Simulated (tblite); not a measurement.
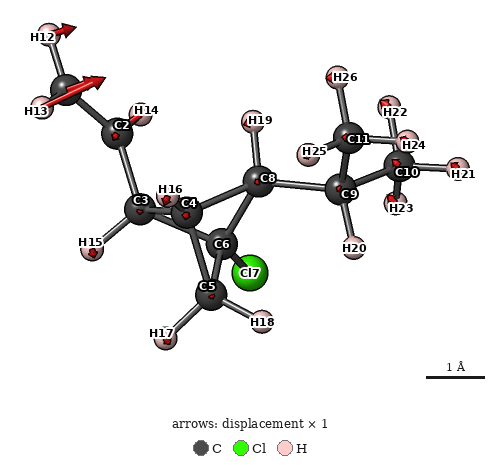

This is a relaxation of C10H15Cl. The starting structure is drawn; red arrows show the displacements, at their true length. The two geometries are superimposed by the best rigid fit.

Style: ball-and-stick. Shown at a tilt.

All numbers below come from GFN2-xTB geometry optimisation, gas phase (tblite 0.8.0). 

Which element moves most?

Answer. Hydrogen: up to 1.25 Å, against 0.59 Å for carbon.

What happened in the run?

Answer. The largest move after the best rigid fit is that of an H atom, 1.25 Å. Largest moves by element: H 1.25 Å, C 0.59 Å, Cl 0.07 Å. Some distances before and after: C–C 1.597 → 1.541 Å, C–Cl 1.703 → 1.752 Å, C–C 1.571 → 1.532 Å, C–C 1.337 → 1.321 Å. Bond angles that change, for instance: C–C–H 118.9° → 114.2°, C–C–C 121.1° → 125.2°, C–C–C 77.7° → 73.6°. Groups turn about C–C by about 40°. After 120 geometry steps the energy has fallen by 8.53 kcal/mol. The run took 0.87 s on 2 threads of AMD EPYC 9R45 96-Core Processor, with other jobs on the host.
